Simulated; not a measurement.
**C3H8O2Si: density, localisation and related maps**

```csv
atom,x (Å),y (Å),z (Å)
C,-2.2960,0.0974,-0.1688
C,-0.9684,0.2365,-0.1500
C,-0.2294,1.4358,0.3575
O,-0.1834,-0.7986,-0.6510
Si,1.5221,-1.0425,-0.5889
O,2.1071,-1.2030,1.0152
H,-2.9399,0.8848,0.2015
H,-2.7522,-0.8041,-0.5558
H,-0.9238,2.1819,0.7489
H,0.3569,1.9062,-0.4420
H,0.4687,1.1606,1.1590
H,2.2761,0.1336,-1.1172
H,1.6869,-2.2927,-1.3910
H,1.8624,-1.9249,1.6113
```

All numbers below come from an electronic-structure code, RKS PBE0-D4/6-31G.

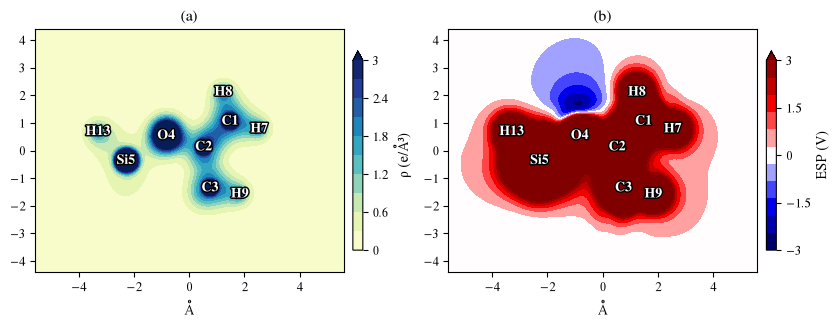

Figure 1. (a) total electron density; (b) electrostatic potential on the plane of atoms H7, C1 and H8.

Question: Describe what can be read from this map.

Answer:
- The section cuts through C, O, Si and H sites.
- C–C (1.33 Å): the density is about 2.2 e/Å³ at the midpoint.
- C–O (1.39 Å): the density is about 1.9 e/Å³ at the midpoint, with its minimum of 1.6 e/Å³ about 0.5 Å from C.
- Si–O (1.72 Å): ρ is about 0.82 e/Å³ halfway.
- C–C (1.50 Å): ρ is about 1.6 e/Å³ halfway.
- C–H (1.08 Å): ρ at the midpoint is about 1.9 e/Å³.
- In this plane, outside the dense part of the molecule, the potential is most negative (−2.5 V) near O4.

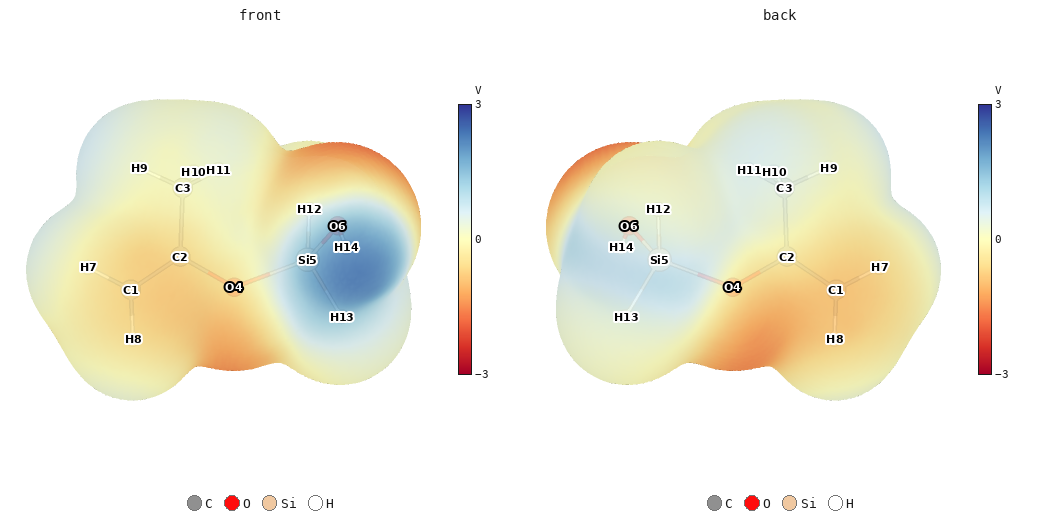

Figure 2. The electrostatic potential painted on the density surface at 0.001 e/bohr³, seen from the front and from behind; red is negative and blue positive.

Question: Which sites attract a positive test charge, and which a negative one?

Answer: A positive charge is drawn to the negative regions and a negative charge to the positive ones. The most negative region (about −1.6 V) lies over O6, the most positive (about +2.3 V) over H14. O6 is a likely acceptor of a hydrogen bond.

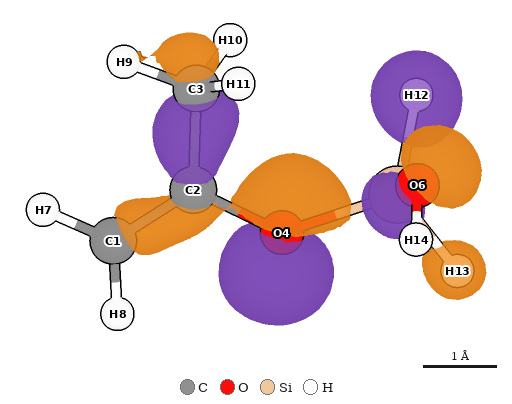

Figure 3. The HOMO−1 at ±0.15 Å⁻³ᐟ² (orange and purple are the two phases), seen at a tilt.

Question: What is the character of this orbital?

Answer: Its weight (Hirshfeld) is mainly on O4 (about 50 %), O6 (about 10 %), H12 (about 10 %), C2 (about 5 %) and C3 (about 5 %). Its energy is −8.54 eV.

Run time: the PBE0-D4/6-31G relaxation behind this (14 atoms in its input) needed 60 s (wall time) on one thread of Arm Neoverse V1, with a peak memory of 0.17 GiB. The command was `dft run input.yaml --threads 1 --pin off --max-ram 2048MiB --backend cpu --events-out ev --progress --plain --runs-dir out`. The host was shared, so the time is rough. The program was a development build.
